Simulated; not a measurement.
# Hf in [Xe] 4f14 5d2 6s1.5 6p0.5: an all-electron calculation

Aim: the levels, the sizes of the orbitals and the parts of the energy of neutral hafnium.

The numbers are computed with a radial shooting solver on a logarithmic mesh, Libxc functionals (scalar-relativistic Kohn-Sham, r2SCAN, spin-polarised, spherical densities, finite nucleus; open shells are filled with parallel spins first), except any that are marked as measured or tabulated.

## Step 1: The system

- element: hafnium (Z = 72)
- charge: 0
- electrons: 72
- configuration: [Xe] 4f14 5d2 6s1.5 6p0.5
- nuclear rms radius: 5.347 fm

In the logs a row gives level, spin channel, occupation and eigenvalue; Etot, Ekin, Encl (electron-nucleus), Eh (Hartree) and Exc are energies, all in hartree; err is the last residual, it the number of iterations.

## Step 2: Self-consistent calculation

The run's settings:

```text
Z 72
configuration [Xe] 4f14 5d2 6s1.5 6p0.5
relativity scalar-relativistic
functional r2scan,r2scan
spin polarised
nucleus finite rms 5.347 fm
c 137.035999084
```

The program printed:

```text
1s      1   1.0000       -2401.75233398
2s      1   1.0000        -411.68731607
2p      1   3.0000        -361.40904812
3s      1   1.0000         -94.16871394
3p      1   3.0000         -79.07491351
3d      1   5.0000         -61.17961450
4s      1   1.0000         -19.18589916
4p      1   3.0000         -14.21227508
4d      1   5.0000          -7.75163658
4f      1   7.0000          -0.65099576
5s      1   1.0000          -2.56112359
5p      1   3.0000          -1.38992560
5d      1   2.0000          -0.14176007
6s      1   1.0000          -0.23352680
6p      1   0.5000          -0.07570586
1s      2   1.0000       -2401.75234593
2s      2   1.0000        -411.68399192
2p      2   3.0000        -361.40651691
3s      2   1.0000         -94.16922812
3p      2   3.0000         -79.07515778
3d      2   5.0000         -61.17834166
4s      2   1.0000         -19.18438971
4p      2   3.0000         -14.21105540
4d      2   5.0000          -7.74986714
4f      2   7.0000          -0.64364323
5s      2   1.0000          -2.53476416
5p      2   3.0000          -1.34892810
5d      2   0.0000          -0.06874470
6s      2   0.5000          -0.16271568
6p      2   0.0000          -0.02601756
Etot -15077.723146422171
Ekin 16516.09333048265
Encl -37191.79938860441
Eh 5906.080266509547
Exc -308.09735480995585
err 6.66066884300107e-06
it 13
```

## Step 3: Radial structure

From the orbitals of this run (lengths in bohr):

```csv
level,occupation,energy (eV),<r>,outermost maximum (interpolated),90 % within,nodes
1s down,1,-65355,0.01899,0.0119,0.0345,0
1s up,1,-65355,0.01899,0.0119,0.0345,0
2s up,1,-11202.6,0.08036,0.0680,0.125,1
2s down,1,-11202.5,0.08036,0.0680,0.125,1
2p up,3,-9834.4,0.07173,0.0557,0.117,0
2p down,3,-9834.4,0.07173,0.0557,0.117,0
3s down,1,-2562.5,0.2084,0.192,0.306,2
3s up,1,-2562.5,0.2084,0.192,0.306,2
3p down,3,-2151.7,0.2084,0.190,0.312,1
3p up,3,-2151.7,0.2084,0.190,0.312,1
3d up,5,-1664.8,0.1890,0.155,0.293,0
3d down,5,-1664.7,0.1890,0.155,0.293,0
4s up,1,-522.07,0.4684,0.437,0.672,3
4s down,1,-522.03,0.4684,0.438,0.672,3
4p up,3,-386.74,0.4975,0.458,0.723,2
4p down,3,-386.70,0.4975,0.458,0.723,2
4d up,5,-210.93,0.5353,0.471,0.803,1
4d down,5,-210.88,0.5353,0.471,0.803,1
5s up,1,-69.692,1.141,1.02,1.65,4
5s down,1,-68.974,1.135,1.02,1.64,4
5p up,3,-37.822,1.346,1.16,1.98,3
5p down,3,-36.706,1.331,1.16,1.95,3
4f up,7,-17.714,0.6788,0.456,1.15,0
4f down,7,-17.514,0.6729,0.456,1.14,0
6s up,1,-6.355,3.381,2.88,4.99,5
6s down,0.5,-4.428,3.638,3.03,5.44,5
5d up,2,-3.857,2.422,1.68,3.99,2
6p up,0.5,-2.060,4.644,3.82,7.01,4
5d down,0,-1.871,2.469,1.63,4.17,2
6p down,0,-0.708,4.789,3.92,7.11,4
```

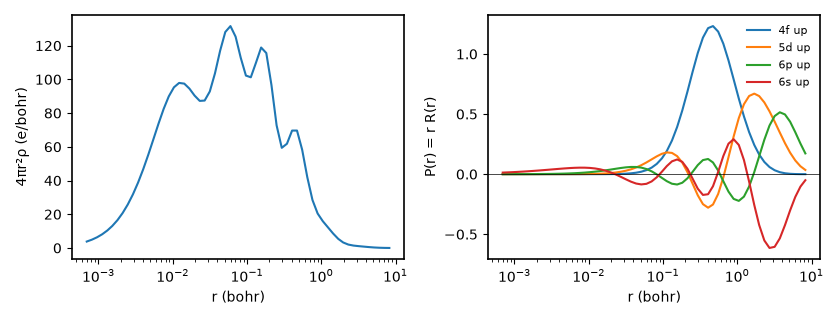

Radial density (left) and radial functions of outer levels (right).

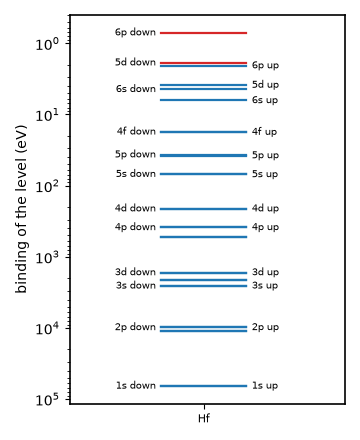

Level scheme on a logarithmic scale; filled levels blue, empty ones red.

Radial Coulomb (F) and exchange (G) integrals, eV:

```csv
integral,shells,value
F0,"6p, 6p",5.303
F2,"6p, 6p",2.814
F0,"6p, 5d",6.446
F2,"6p, 5d",2.287
G1,"6p, 5d",1.698
G3,"6p, 5d",1.177
F0,"6p, 6s",6.023
G1,"6p, 6s",3.548
F0,"6p, 4f",7.086
F2,"6p, 4f",0.616
```

X-ray form factor f at sin θ/λ (1/Å): 0.05: 70.69, 0.15: 64.28, 0.25: 57.39, 0.4: 47.64, 0.6: 37.43, 1: 24.47, 1.5: 16.95.

## Step 4: Summary of results

```
                        quantity                   value
                    total energy     -15077.7231 hartree
exchange-correlation share of it                  2.04 %
                            −T/E                  1.0954
          highest occupied level        6p up, -2.060 eV
    most extended occupied level  6p up, <r> = 4.64 bohr
 radius at density 0.001 e/bohr³               5.09 bohr
    maxima of the radial density                       4
```

What this shows: The radial density shows 4 maxima for 6 occupied principal shells; where shells overlap, one shows as a shoulder or not at all. −T/E is 1.095: with relativity the kinetic term as defined here no longer equals −E. This is not the tabulated ground configuration, so its levels and sizes aren't those of the ground state, and no measured value stands beside it.

Time and hardware: the run behind this needed 0.4 s (wall time) on one thread (processor not recorded).
